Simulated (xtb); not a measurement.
Geometry relaxation of WCl4O (charge −1) (part 1 of 3)

System: WCl4O, charge −1, multiplicity 2.
Method: GFN1-xTB (xtb 6.7.1).

The geometry comes from this level: GFN2-xTB.

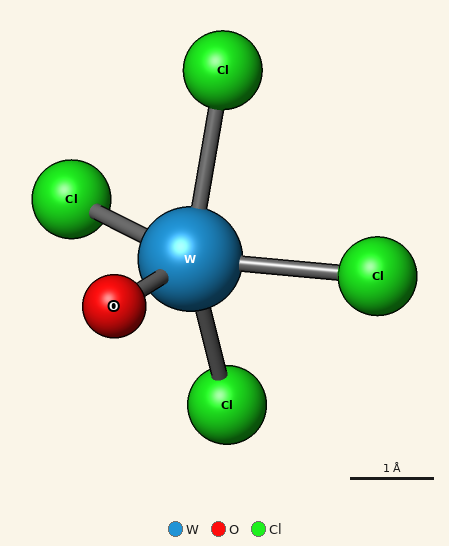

Figure 1. The structure as given in the input (ball-and-stick view, seen at a tilt). Sticks mark near contacts. Bond lengths as drawn: Cl–W 2.34 Å and O–W 1.68 Å.

Input file (input.xyz):
```
6
[WOCl4]-
W      0.000200    -0.000940     0.225440
O      0.001430    -0.006040     1.908030
Cl     2.210770     0.013200    -0.539000
Cl    -0.011890     2.218040    -0.522510
Cl    -2.211950    -0.010360    -0.535440
Cl     0.011450    -2.213900    -0.536530
```

File xcontrol:
```
$chrg -1
$spin 1
$end
```

Run on 1 thread of Intel Xeon (Granite Rapids), 16 GiB of memory available, shared host.

Launched with:
```bash
xtb input.xyz --gfn 1 -I xcontrol --ohess vtight | tee input.out
```

Output:
```
* xtb version 6.7.1
   ID    Z sym.   atoms
    1   74 W      1
    2    8 O      2
    3   17 Cl     3-6

           -------------------------------------------------
          |                Calculation Setup                |
           -------------------------------------------------

          program call               : xtb input.xyz --gfn 1 -I xcontrol --ohess vtight
          coordinate file            : input.xyz
          omp threads                :                     1

           -------------------------------------------------
          |                 G F N 1 - x T B                 |
           -------------------------------------------------

      * Hamiltonian:
        H0-scaling (s, p, d)           1.850000    2.250000    2.000000
        zeta-weighting                 0.000000
      * Dispersion:
        s8                             2.400000
        a1                             0.630000
        a2                             5.000000
        s9                             0.000000
      * Repulsion:
        kExp                           1.500000
        rExp                           1.000000
      * Coulomb:
        alpha                          2.000000
        third order                    atomic
        anisotropic                    false
      * Halogen bond correction:
        rad-scale                      1.300000
        damping                        0.440000

          ...................................................
          :                      SETUP                      :
          :.................................................:
          :  # basis functions                  54          :
          :  # atomic orbitals                  49          :
          :  # shells                           17          :
          :  # electrons                        41          :
          :  # halogen bonds                     4          :
          :  max. iterations                   250          :
          :  Hamiltonian                  GFN1-xTB          :
          :  restarted?                      false          :
          :  GBSA solvation                  false          :
          :  PC potential                    false          :
          :  electronic temp.          300.0000000     K    :
          :  accuracy                    1.0000000          :
          :  -> integral cutoff          0.2500000E+02      :
          :  -> integral neglect         0.1000000E-07      :
          :  -> SCF convergence          0.1000000E-05 Eh   :
          :  -> wf. convergence          0.2000000E-04 e    :
          :  Broyden damping             0.4000000          :
          :  net charge                         -1          :
          :  unpaired electrons                  1          :
          ...................................................

 iter      E             dE          RMSdq      gap      omega  full diag
   1    -24.5568543 -0.245569E+02  0.808E+00    2.52       0.0  T
   2    -24.5708504 -0.139961E-01  0.493E+00    2.34       1.0  T
   3    -24.5526836  0.181668E-01  0.227E+00    2.62       1.0  T
   4    -24.5753086 -0.226250E-01  0.630E-01    2.44       1.0  T
   5    -24.5755106 -0.201915E-03  0.915E-02    2.43       1.0  T
   6    -24.5755778 -0.672859E-04  0.130E-02    2.41       3.1  T
   7    -24.5755786 -0.786003E-06  0.757E-03    2.41       5.4  T
   8    -24.5755789 -0.283741E-06  0.587E-05    2.41     695.8  T
   9    -24.5755789 -0.265388E-10  0.561E-06    2.41    7283.2  T

   *** convergence criteria satisfied after 9 iterations ***

         #    Occupation            Energy/Eh            Energy/eV
      -------------------------------------------------------------
         1        2.0000           -0.7864842             -21.4013
       ...           ...                  ...                  ...
        15        2.0000           -0.3531087              -9.6086
        16        2.0000           -0.3529692              -9.6048
        17        2.0000           -0.3460435              -9.4163
        18        2.0000           -0.3420901              -9.3087
        19        2.0000           -0.3420014              -9.3063
        20        2.0000           -0.3355568              -9.1310
        21        1.0000           -0.2075080              -5.6466 (HOMO)
        22                         -0.1187723              -3.2320 (LUMO)
        23                         -0.1181319              -3.2145
        24                         -0.0727652              -1.9800
        25                         -0.0686553              -1.8682
        26                          0.0895433               2.4366
       ...                                ...                  ...
        49                          0.8252048              22.4550
      -------------------------------------------------------------
                  HL-Gap            0.0887357 Eh            2.4146 eV
             Fermi-level           -0.2173363 Eh           -5.9140 eV

 SCC (total)                   0 d,  0 h,  0 min,  0.009 sec
 SCC setup                      ...        0 min,  0.000 sec (  0.622%)
 Dispersion                     ...        0 min,  0.000 sec (  0.210%)
 classical contributions        ...        0 min,  0.000 sec (  0.112%)
 integral evaluation            ...        0 min,  0.002 sec ( 26.938%)
 iterations                     ...        0 min,  0.002 sec ( 26.511%)
 molecular gradient             ...        0 min,  0.004 sec ( 44.125%)
 printout                       ...        0 min,  0.000 sec (  1.424%)

         :::::::::::::::::::::::::::::::::::::::::::::::::::::
         ::                     SUMMARY                     ::
         :::::::::::::::::::::::::::::::::::::::::::::::::::::
         :: total energy             -24.519943694516 Eh    ::
         :: gradient norm              0.021005794781 Eh/a0 ::
         :: HOMO-LUMO gap              2.414621848108 eV    ::
         ::.................................................::
         :: SCC energy               -24.575578913257 Eh    ::
         :: -> electrostatic           0.152650903083 Eh    ::
         :: repulsion energy           0.059894170222 Eh    ::
         :: dispersion energy         -0.004258951481 Eh    ::
         :: halogen bond corr.         0.000000000000 Eh    ::
         :: add. restraining           0.000000000000 Eh    ::
         :: total charge              -1.000000000000 e     ::
         :::::::::::::::::::::::::::::::::::::::::::::::::::::

      -----------------------------------------------------------
     |                   =====================                   |
     |                        A N C O P T                        |
     |                   =====================                   |
     |               Approximate Normal Coordinate               |
     |                Rational Function Optimizer                |
      -----------------------------------------------------------
      -----------------------------------------------------------
     |                   =====================                   |
     |                        A N C O P T                        |
     |                   =====================                   |
     |               Approximate Normal Coordinate               |
     |                Rational Function Optimizer                |
      -----------------------------------------------------------

          ...................................................
          :                      SETUP                      :
          :.................................................:
          :   optimization level         verytight          :
          :   max. optcycles                   200          :
          :   ANC micro-cycles                  20          :
          :   degrees of freedom                12          :
          :.................................................:
          :   RF solver                   davidson          :
          :   write xtbopt.log                true          :
          :   linear?                        false          :
          :   energy convergence         0.1000000E-06 Eh   :
          :   grad. convergence          0.2000000E-03 Eh/α :
          :   maxmium RF displ.          1.0000000          :
          :   Hlow (freq-cutoff)         0.1000000E-01      :
          :   Hmax (freq-cutoff)         5.0000000          :
          :   S6 in model hess.         20.0000000          :
          ...................................................

generating ANC from exact Hessian ...
Using Lindh-Hessian (1995)
 Shifting diagonal of input Hessian by    1.6664080781342589E-002
 Lowest  eigenvalues of input Hessian
    0.010000    0.011158    0.011188    0.000000    0.000000    0.000000
    0.000000    0.000000    0.000000    0.017652    0.017956    0.024608
    0.024670    0.060252    0.065175    0.139264    0.140158    1.229514
 Highest eigenvalues
    0.024670    0.060252    0.065175    0.139264    0.140158    1.229514

........................................................................
.............................. CYCLE    1 ..............................
........................................................................

 iter      E             dE          RMSdq      gap      omega  full diag
   1    -24.5755789 -0.245756E+02  0.482E-07    2.41       0.0  T
   2    -24.5755789 -0.497380E-13  0.265E-07    2.41  100000.0  T
   3    -24.5755789  0.177636E-13  0.111E-07    2.41  100000.0  T
     SCC iter.                  ...        0 min,  0.001 sec
     gradient                   ...        0 min,  0.004 sec
 * total energy  :   -24.5199437 Eh     change       -0.1882938E-12 Eh
   gradient norm :     0.0210059 Eh/α   predicted     0.0000000E+00 (-100.00%)
   displ. norm   :     0.3875692 α      lambda       -0.3943572E-02
   maximum displ.:     0.3272216 α      in ANC's #4, #5, #9, ...

........................................................................
.............................. CYCLE    2 ..............................
........................................................................

 iter      E             dE          RMSdq      gap      omega  full diag
   1    -24.5663409 -0.245663E+02  0.316E-01    2.15       0.0  T
   2    -24.5669030 -0.562111E-03  0.281E-01    2.09       1.0  T
   3    -24.5672501 -0.347172E-03  0.759E-02    2.11       1.0  T
   4    -24.5672584 -0.825636E-05  0.911E-03    2.11       4.5  T
   5    -24.5672585 -0.113922E-06  0.312E-03    2.11      13.1  T
   6    -24.5672586 -0.546412E-07  0.426E-05    2.11     958.9  T
   7    -24.5672586 -0.586198E-12  0.122E-05    2.11    3334.8  T
     SCC iter.                  ...        0 min,  0.002 sec
     gradient                   ...        0 min,  0.004 sec
 * total energy  :   -24.5202597 Eh     change       -0.3160142E-03 Eh
   gradient norm :     0.0137098 Eh/α   predicted    -0.2267968E-02 ( 617.68%)
   displ. norm   :     0.1440849 α      lambda       -0.1620494E-02
   maximum displ.:     0.1004935 α      in ANC's #4, #9, #5, ...

........................................................................
.............................. CYCLE    3 ..............................
........................................................................

 iter      E             dE          RMSdq      gap      omega  full diag
   1    -24.5721940 -0.245722E+02  0.119E-01    2.15       0.0  T
   2    -24.5722782 -0.842905E-04  0.112E-01    2.17       1.0  T
   3    -24.5723218 -0.435990E-04  0.391E-02    2.16       1.0  T
   4    -24.5723233 -0.149359E-05  0.386E-03    2.16      10.6  T
   5    -24.5723233  0.772218E-09  0.644E-04    2.16      63.4  T
   6    -24.5723233 -0.187586E-08  0.311E-05    2.16    1314.5  T
   7    -24.5723233 -0.174083E-12  0.219E-06    2.16   18676.7  T
     SCC iter.                  ...        0 min,  0.002 sec
     gradient                   ...        0 min,  0.004 sec
 * total energy  :   -24.5210106 Eh     change       -0.7508824E-03 Eh
   gradient norm :     0.0051429 Eh/α   predicted    -0.8270696E-03 (  10.15%)
   displ. norm   :     0.0716130 α      lambda       -0.1689395E-03
   maximum displ.:     0.0560170 α      in ANC's #4, #9, #5, ...

........................................................................
.............................. CYCLE    4 ..............................
........................................................................
```

The xtb run behind this (6 atoms in its input) took 0.39 s of wall time on one thread of Intel Xeon 6975P-C (Granite Rapids). The machine was shared with other jobs, which can slow a run.
